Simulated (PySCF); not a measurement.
```yaml
atoms:
  - { symbol: Si, position_ang: [0.0051, 0.0024, -0.0115] }
  - { symbol: H, position_ang: [-0.1449, 1.4737, -0.0177] }
  - { symbol: H, position_ang: [-1.1913, -0.8626, 0.0765] }
  - { symbol: H, position_ang: [1.3515, -0.6039, -0.0931] }
```

Geometry: PBE0-D3(BJ)/def2-SVP.

Theory: PySCF, DFT single point, gas phase, functional wB97X.

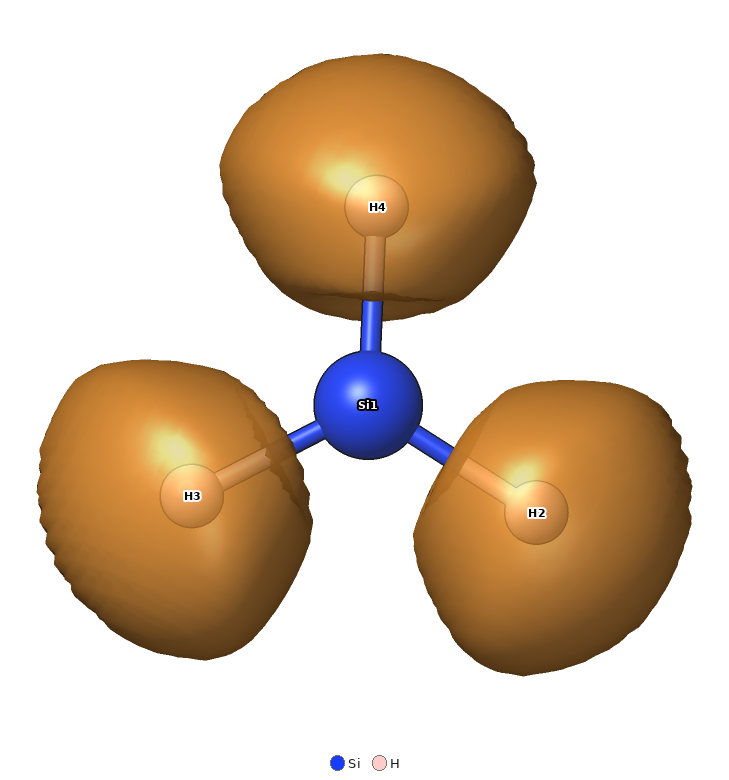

H₃Si (SMILES [SiH3+]) (charge +1). Isosurface of the ELF at 0.85 (orange), seen across its widest extent. Only the valence region is drawn (cores and ρ < 0.01 e/Å³ removed).

Q: Where are the electrons localised?

A: The surface consists of three regions around hydrogen nuclei.

Values along some short contacts:
Si–H (1.48 Å): the ELF climbs to about 1 towards the hydrogen, as it does in any bond to H.

The PySCF run behind this (4 atoms in its input) took 0.89 s (wall time) on one thread of Arm Neoverse V1, with a peak memory of 0.44 GiB. The host was shared, so the time is rough.
